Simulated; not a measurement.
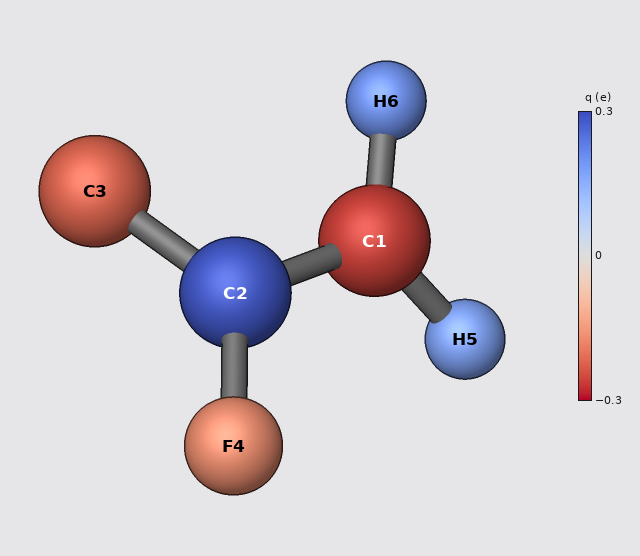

Atoms are coloured by their Mulliken charges. State: neutral, doublet. The geometry was computed by an optimisation with PBE0-D4/def2-TZVP. No frequency run is at hand to confirm it as a minimum. Properties computed with UKS PBE0-D4/def2-TZVP.

Q: Which atom carries the highest charge (most positive or least negative)?

A: C2 (0.28 e).

Q: And the lowest?

A: C1 (−0.26 e).

List the Mulliken charges.

```json
{"atom": "C1", "value (e)": "−0.26"}
{"atom": "C2", "value (e)": "0.28"}
{"atom": "C3", "value (e)": "−0.21"}
{"atom": "F4", "value (e)": "−0.16"}
{"atom": "H5", "value (e)": "0.16"}
{"atom": "H6", "value (e)": "0.19"}
```

Mulliken values depend strongly on the basis set and can even reverse the polarity of a bond.

Run time: the PBE0-D4/def2-TZVP run behind this (6 atoms in its input) took 37 s of wall time on 2 threads of Arm Neoverse V2. The host was shared, and the program was a development build.
